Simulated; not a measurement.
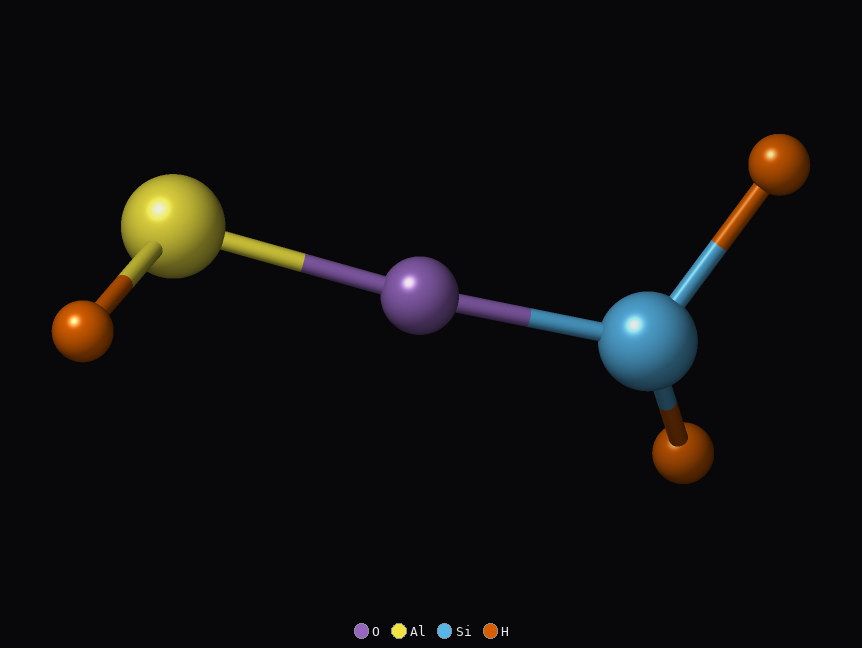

Ball-and-stick drawing of a structure.

Identify the structure.

It has 6 atoms: 1 aluminium, 3 hydrogen, 1 oxygen and 1 silicon (AlH₃OSi). The point group is Cs. Coordination: 1 O linear; 1 Al bent; 1 Si trigonal pyramidal.

The parts below concern this one geometry. Atoms keep their numbers from picture to picture. The computed structure is the end point of a PBE0-D4/def2-TZVP optimisation. No frequency run is at hand to confirm it as a minimum.

**Shape**

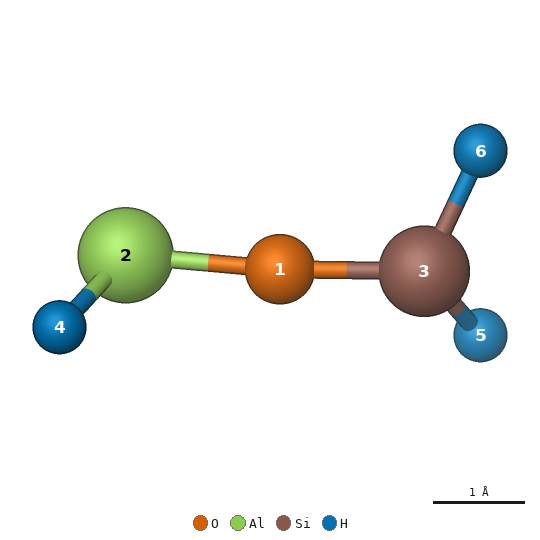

The atoms are numbered. No frequency run is at hand to confirm it as a minimum.

Give these bond angles: Al2–O1–Si3, O1–Al2–H4, O1–Si3–H5, H5–Si3–H6.

```
     angle  degrees
Al2–O1–Si3    172.2
 O1–Al2–H4    107.7
 O1–Si3–H5    114.1
 H5–Si3–H6    111.1
```

**Electronic properties**

No frequency run is at hand to confirm it as a minimum. Properties computed with RKS PBE0-D4/def2-TZVPP.

What does the calculation give?

- HOMO energy (Kohn–Sham orbital): −4.90 eV
- LUMO energy (Kohn–Sham orbital): −3.30 eV
- HOMO–LUMO gap: 1.60 eV

**Charges**

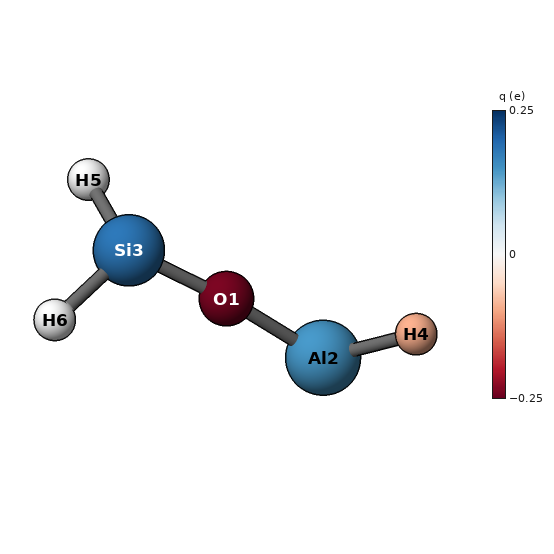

Atoms are coloured by their Mulliken charges. No frequency run is at hand to confirm it as a minimum. Method: RKS PBE0-D4/def2-TZVP.

Question: Which atom carries the highest charge (most positive or least negative)?

Answer: Si3 (0.18 e).

Question: And the lowest?

Answer: O1 (−0.24 e).

List the Mulliken charges.

```json
{"atom": "O1", "value (e)": "−0.24"}
{"atom": "Al2", "value (e)": "0.15"}
{"atom": "Si3", "value (e)": "0.18"}
{"atom": "H4", "value (e)": "−0.09"}
{"atom": "H5", "value (e)": "0.00"}
{"atom": "H6", "value (e)": "0.00"}
```

**Dipole moment**

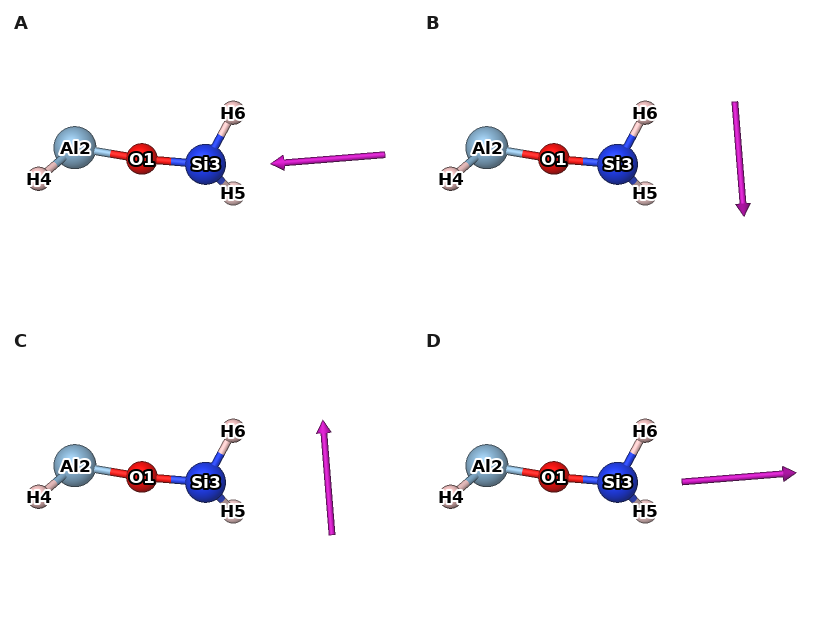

The same molecule four times, each with an arrow. No frequency run is at hand to confirm it as a minimum. Method: RKS PBE0-D4/def2-TZVP.

Question: Which arrow points along the dipole moment, from the negative to the positive end?

Answer: D. The dipole moment is 1.14 D; it points from the side of H4 to the side of H5, H6 (the outermost atoms at the two ends).

Mulliken values depend strongly on the basis set and can even reverse the polarity of a bond.

Wall times with 6 atoms in the input: PBE0-D4/def2-TZVPP, 1.9 s; PBE0-D4/def2-TZVP, 18 s. They ran on 2 threads of Arm Neoverse V2. Launch command: `dft run in.yaml --threads 2 --pin off --events-out ev --progress --plain --max-ram 4352MiB`. The times give a sense of scale, and aren't a controlled comparison. The hosts were shared, so the times are rough. The program was a development build.
